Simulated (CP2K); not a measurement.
**GeSi2H7 (SMILES [SiH3][SiH2][GeH2]) at IPEA1-xTB**

We compute energy and gradient of GeSi2H7. 

The results are computed with CP2K 2026.2.

3 further runs of the same task are left out: 2 that didn't finish, 1 set aside as unsound or not needed.

**1. The molecule**

GeSi2H7: 10 atoms, total charge 0, spin state doublet. As SMILES, `[SiH3][SiH2][GeH2]`. The shape comes from GFN2-xTB, which is rough for such elements, and wasn't checked as a minimum. This is one conformer, not always the lowest.

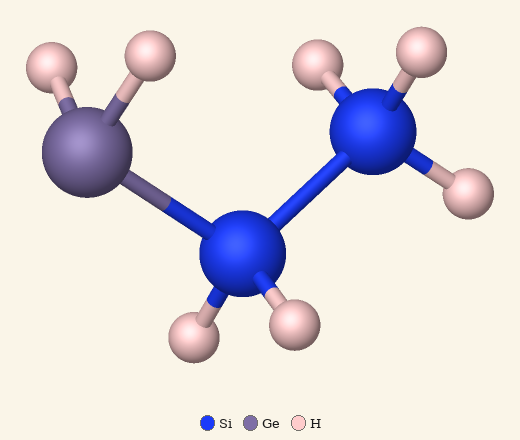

The structure, seen from a chosen angle (silicon blue, germanium purple, hydrogen pink).

**2. Energy and forces at IPEA1-xTB**

Input file mol.inp:

```
&global
  project_name mol
  run_type ENERGY_FORCE
  print_level MEDIUM
&end

&force_eval
  method QUICKSTEP
  &dft
    charge 0
    multiplicity 2
    uks T
    ! Quickstep
    &qs
      method XTB
      eps_default 1.0E-10
      &xtb
        gfn_type TBLITE
        &tblite
          method IPEA1
        &end
        check_atomic_charges F
      &end
    &end
    &poisson
      periodic NONE
      poisson_solver ANALYTIC
    &end
    &scf
      scf_guess ATOMIC
      eps_scf 1.0E-06
      max_scf 150
      added_mos 6
      eps_diis 1
      &diagonalization
        algorithm STANDARD
      &end
      &mixing
        method DIRECT_P_MIXING
        alpha 0.4
      &end
      &smear ON
        method FERMI_DIRAC
        electronic_temperature [K] 300
      &end
    &end
    &print
      &moments
        periodic F
        reference COM
        max_moment 1
      &end
      &mo ON
        energies T
        occupation_numbers T
        ndigits 6
        &each
          qs_scf 0
        &end
        add_last NUMERIC
      &end
      &hirshfeld OFF
      &end
    &end
  &end
  &subsys
    &cell
      abc [angstrom] 17 15.7 15.8
      periodic NONE
    &end
    &coord
      Si     7.196005     8.814100     6.834285
      Si     8.421995     6.942570     7.470935
      Ge    10.359815     7.525220     8.744705
      H      6.004125     8.458580     6.056565
      H      8.008695     9.706860     6.007185
      H      6.745885     9.560720     8.009945
      H      7.635185     5.993140     8.273675
      H      8.870115     6.136200     6.324605
      H      9.776365     8.541130     9.792815
      H     10.995875     8.672780     7.878325
    &end
  &end
  ! extra output
  &print
    &forces ON
    &end
  &end
&end
```

The run is started by

```bash
$ OMP_NUM_THREADS=1 cp2k.psmp -i mol.inp -o mol.out
```

Log:

```text
CP2K| version string:                                       CP2K version 2026.2
[...]
 GLOBAL| Method name                                                        CP2K
[...]
 GLOBAL| Run type                                                   ENERGY_FORCE
[...]
                             - Atoms:                                         10
[...]
                             - Spherical basis functions:                     41
[...]
 Number of electrons:                                                         10
[...]
  *** SCF run converged in    15 steps ***
[...]
  Fermi energy:                                                -0.40922927842804
[...]
 TB_DIPOLE| Moment [Debye]         -3.72762792       0.45881526      -2.33328380
 TB_DIPOLE| Derivative [a.u.]       0.00000000       0.00000000       0.00000000
[...]
 ENERGY| Total FORCE_EVAL ( QS ) energy [hartree]             -9.936227628855193
 FORCES| Atomic forces [hartree/bohr]
 FORCES|   Atom     x               y               z               |f|
 FORCES|      1  1.02633290E-03  3.07572611E-03  9.17542200E-04   3.36976765E-03
 FORCES|      2  2.01452308E-02 -1.76095380E-03  1.26781636E-02   2.38677003E-02
 FORCES|      3 -2.94715008E-02  3.17327107E-02 -1.66865492E-02   4.64109385E-02
 FORCES|      4  8.18532226E-03  3.03415771E-03  5.39209833E-03   1.02606207E-02
 FORCES|      5 -5.64261786E-03 -3.89404474E-03  4.70981487E-03   8.31775672E-03
 FORCES|      6  2.05653431E-03 -3.05342431E-03 -7.54508139E-03   8.39529550E-03
 FORCES|      7  3.02521659E-03  2.49383227E-03 -3.42641340E-03   5.20686504E-03
 FORCES|      8 -1.94616702E-03  1.97296397E-03  4.49806343E-03   5.28324972E-03
 FORCES|      9  9.01268211E-03 -1.59422544E-02 -1.23408731E-02   2.20835020E-02
 FORCES|     10 -6.39103327E-03 -1.76587136E-02  1.18032346E-02   2.21808886E-02
 FORCES| Sum    -1.70002901E-16  3.46944695E-18  1.49186219E-16
 FORCES| Total atomic force                                       2.26206877E-16
[...]
```

It took 0.51 s on 1 thread of Arm Neoverse N1, shared host; peak memory 0.14 GiB.

**3. Results**

Level: IPEA1-xTB.

```
                                 quantity        value
                             total energy  -9.93623 Eh
dipole moment (from atomic charges alone)       4.42 D
       HOMO energy (highest over α and β)    -11.27 eV
        LUMO energy (lowest over α and β)    -11.00 eV
                 largest force on an atom   2.387 eV/Å
```

**Reading.** The dipole comes from point charges on the atoms alone, without atomic dipoles, so it is partial. The largest force is 2.39 eV/Å: the shape isn't a stationary point for this species at this level.
